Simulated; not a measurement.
```xyz
11

C     0.6620   -1.8995   -0.3097
Cl    1.4305    0.6416    1.7553
F     0.1519    2.7135    0.3170
Mo   -0.3631    0.9171    0.2978
O    -0.2290   -0.8741   -0.0161
O    -1.7940    1.0263    1.1122
O    -0.6027    1.2192   -1.5388
H     1.5146   -1.8303    0.3916
H     1.0365   -1.7982   -1.3416
H     0.1576   -2.8694   -0.1898
H    -0.6234    2.1401   -1.8342
```

Geometry: PBE0-D4/def2-SVP; core potentials replace the inner electrons of Mo.

Computed with isolated molecule in a Gaussian basis; Kohn-Sham density functional theory, functional PBE0.

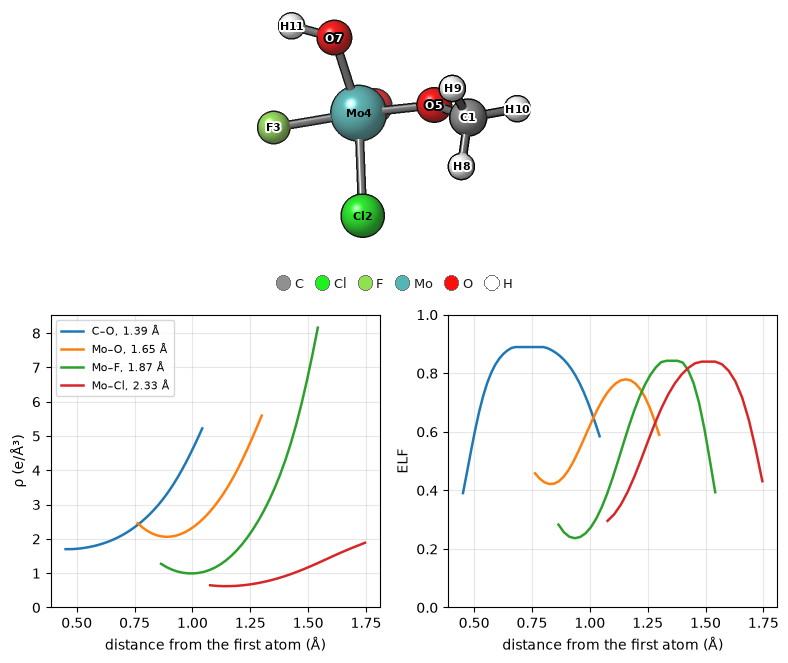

CH₄ClFMoO₃ (SMILES C[O][Mo](=[O])([OH])([F])[Cl]). Electron density and electron localisation function along straight lines between neighbouring atoms. The curves leave out the atomic cores. The structure is drawn too.

> What can be read from the curves?

C–O (1.39 Å): ρ is about 2.1 e/Å³ halfway, with its minimum of 1.7 e/Å³ about 0.5 Å from C; the ELF peaks at about 0.90 between the atoms (a polar covalent bond).
Mo–O (1.65 Å): ρ at the midpoint is about 2.2 e/Å³; the ELF peaks at about 0.80 in the valence shell of O, 0.5 Å from its nucleus, and drops to about 0.40 between the two atoms.
Mo–F (1.87 Å): ρ is about 1.1 e/Å³ halfway; the ELF peaks at about 0.85 in the valence shell of F, 0.5 Å from its nucleus, and drops to about 0.25 between the two atoms.
Mo–Cl (2.33 Å): ρ at the midpoint is about 0.62 e/Å³; the ELF peaks at about 0.85 in the valence shell of Cl, 0.8 Å from its nucleus, and is about 0.40 at the midpoint.

The run behind this (11 atoms in its input) took 13 s on 2 threads of Arm Neoverse V1. Launch command: `dft run input.yaml --threads 2 --pin off --max-ram 6090MiB --events-out events.jsonl --progress --plain --runs-dir runs`. The host was shared, so the time is rough. The program was a development build.
